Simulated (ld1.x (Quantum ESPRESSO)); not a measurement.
Pseudopotential generation, with input and output: Th

System: thorium (Th, Z = 90), core [Xe] 4f14 5d10 6s2, reference valence 5f0 6p6 6d2 7s1 7p0 (an ion of charge +1), valence charge 10.
Method: RRKJ potential, Wu–Cohen, scalar-relativistic, made with ld1.x (Quantum ESPRESSO) 7.5.

The input:
```
 &input
   title='Th', zed=90., rel=1, dft='WC', iswitch=3,
   config='[Rn] 5f0 6d2 7s1 7p0',
   nld=4, rlderiv=4.35, eminld=-4.0, emaxld=5.0, deld=0.02
 /
 &inputp
   pseudotype=2, tm=.false., rho0=0.01, lloc=-2, rcloc=1.60,
   nlcc=.true., new_core_ps=.true., rcore=1.95,
   file_pseudopw='Th.UPF', file_wfcaegen='ae.wfc', file_wfcncgen='nc.wfc', file_beta='beta', file_chi='chi'
 /
4
7S  1  0   1.00   0.00  2.95  2.95  0.0
6P  2  1   6.00   0.00  2.45  2.45  0.0
6D  3  2   2.00   0.00  4.00  4.00  0.0
5F  4  3   0.00   0.00  1.95  1.95  0.0
 &test
   configts(1)='5f0 6p6 6d2 7s1 7p0'
 /
```

Hardware: 1 CPU thread, shared host.

Launched with:
```bash
ld1.x < Th.in > Th.out
```

The program's output:
```
     Program LD1 v.7.5
     --------------------------- All-electron run ----------------------------

     Th
     scalar relativistic calculation

     atomic number is 90.00
     dft =WC   lsd =0 sic =0 latt =0  beta=0.20 tr2=1.0E-14
     Exchange-correlation= WC
                           (   1   4  11   4   0   0   0)
     mesh =1289 r(mesh) =  99.50325 a.u. xmin = -7.00 dx = 0.01250
     1 Ry =  13.60569312 eV, c = 137.03599908

     n l     nl                  e(Ry)          e(Ha)          e(eV)
     1 0     1S 1( 2.00)     -8089.3622     -4044.6811   -110061.3797
     2 0     2S 1( 2.00)     -1500.3678      -750.1839    -20413.5445
     2 1     2P 1( 6.00)     -1255.1211      -627.5606    -17076.7928
     3 0     3S 1( 2.00)      -376.3627      -188.1814     -5120.6756
     3 1     3P 1( 6.00)      -307.9259      -153.9630     -4189.5457
     4 0     4S 1( 2.00)       -94.9484       -47.4742     -1291.8387
     4 1     4P 1( 6.00)       -72.5833       -36.2917      -987.5464
     3 2     3D 1(10.00)      -246.6804      -123.3402     -3356.2579
     5 0     5S 1( 2.00)       -21.2640       -10.6320      -289.3118
     5 1     5P 1( 6.00)       -14.4477        -7.2238      -196.5703
     4 2     4D 1(10.00)       -49.4386       -24.7193      -672.6468
     6 0     6S 1( 2.00)        -3.8193        -1.9097       -51.9646
     5 2     5D 1(10.00)        -7.1222        -3.5611       -96.9023
     4 3     4F 1(14.00)       -24.6583       -12.3291      -335.4928
     6 1     6P 1( 6.00)        -2.1570        -1.0785       -29.3475
     5 3     5F 1( 0.00)        -0.7208        -0.3604        -9.8073
     6 2     6D 1( 2.00)        -0.6381        -0.3190        -8.6817
     7 0     7S 1( 1.00)        -0.6982        -0.3491        -9.4995
     7 1     7P 1( 0.00)        -0.3991        -0.1996        -5.4301

     final scf error:  5.3E-15 reached in  37 iterations

     Etot =  -52891.554739 Ry,  -26445.777369 Ha, -719626.262576 eV

     Ekin =   61724.975210 Ry,   30862.487605 Ha,  839811.070728 eV
     Encl = -133422.055137 Ry,  -66711.027568 Ha,-1815299.538028 eV
     Eh   =   19708.928638 Ry,    9854.464319 Ha,  268153.634832 eV
     Exc  =    -903.403450 Ry,    -451.701725 Ha,  -12291.430109 eV

     normalization and overlap integrals

     s(1S/1S) =  1.000000  <r> =   0.0141  <r2> =    0.0003  r(max) =   0.0084
     s(2S/2S) =  1.000000  <r> =   0.0592  <r2> =    0.0042  r(max) =   0.0498
     s(2P/2P) =  1.000000  <r> =   0.0549  <r2> =    0.0037  r(max) =   0.0423
     s(3S/3S) =  1.000000  <r> =   0.1527  <r2> =    0.0267  r(max) =   0.1405
     s(3P/3P) =  1.000000  <r> =   0.1565  <r2> =    0.0284  r(max) =   0.1441
     s(4S/4S) =  1.000000  <r> =   0.3317  <r2> =    0.1241  r(max) =   0.3167
     s(4P/4P) =  1.000000  <r> =   0.3565  <r2> =    0.1443  r(max) =   0.3371
     s(3D/3D) =  1.000000  <r> =   0.1422  <r2> =    0.0236  r(max) =   0.1165
     s(5S/5S) =  1.000000  <r> =   0.6970  <r2> =    0.5428  r(max) =   0.6621
     s(5P/5P) =  1.000000  <r> =   0.7848  <r2> =    0.6909  r(max) =   0.7318
     s(4D/4D) =  1.000000  <r> =   0.3707  <r2> =    0.1582  r(max) =   0.3371
     s(6S/6S) =  1.000000  <r> =   1.5329  <r2> =    2.6221  r(max) =   1.4017
     s(5D/5D) =  1.000000  <r> =   0.9288  <r2> =    0.9796  r(max) =   0.8292
     s(4F/4F) =  1.000000  <r> =   0.3702  <r2> =    0.1610  r(max) =   0.2975
     s(6P/6P) =  1.000000  <r> =   1.8729  <r2> =    3.9388  r(max) =   1.6698
     s(5F/5F) =  1.000000  <r> =   1.5767  <r2> =    3.0744  r(max) =   1.1476
     s(6D/6D) =  1.000000  <r> =   2.9126  <r2> =    9.7753  r(max) =   2.3993
     s(7S/7S) =  1.000000  <r> =   3.7565  <r2> =   15.7630  r(max) =   3.3625
     s(7P/7P) =  1.000000  <r> =   4.9757  <r2> =   27.7672  r(max) =   4.3719

     ------------------------ End of All-electron run ------------------------

     --------------------- Generating NC pseudopotential ---------------------

      Generating local potential from pseudized AE potential:
      Matching radius rcloc =   1.6000
      Enforcing V''(0)=0 (lloc=-2)

      Local pseudo, rcloc= 1.608 Estimated cut-off energy=    12.13 Ry

      Computing core charge for nlcc:

       r > 1.96 : true rho core
      Core charge pseudized with two Bessel functions
      Integrated core pseudo-charge :   7.44
     Message from routine compute phi:
     negative determinant

      ld=   0.319894 f2ae -0.509316 faenor  0.232566
           0        1290        1289   99.503252260916938

 %%%%%%%%%%%%%%%%%%%%%%%%%%%%%%%%%%%%%%%%%%%%%%%%%%%%%%%%%%%%%%%%%%%%%%%%%%%%%%
     Error in routine compute_chi (1):
     n is too large
 %%%%%%%%%%%%%%%%%%%%%%%%%%%%%%%%%%%%%%%%%%%%%%%%%%%%%%%%%%%%%%%%%%%%%%%%%%%%%%

     stopping ...
```

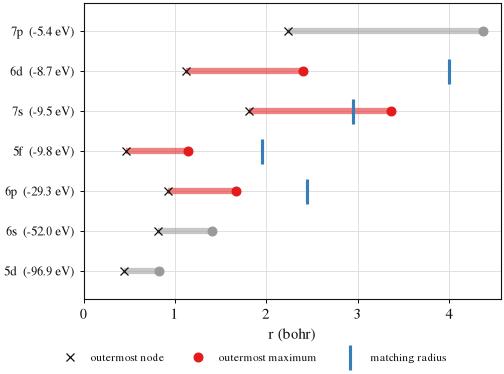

Outer shells of the all-electron reference atom: each bar runs from the outermost node (or the nucleus) to the outermost maximum of u(r); the tick is the radius chosen for the pseudo-wave. Shells without a tick have no pseudo-wave of their own. Levels, nodes and maxima are from ld1.x, scalar-relativistic.

- Radii against the shells: 6p: 2.45 bohr, outside the maximum; 5f: 1.95 bohr, outside the maximum; 7s: 2.95 bohr, between node and maximum; 6d: 4.00 bohr, outside the maximum.

Outcome:

- outcome: ended with an error

What went wrong:

The generator stopped with the message “compute_chi: n is too large”. In words: the routine that builds χ = (ε − T − V_loc)φ ran off the radial mesh.

Cost: the calculation behind this lasted 0.25 s of wall time on one thread (processor not recorded).
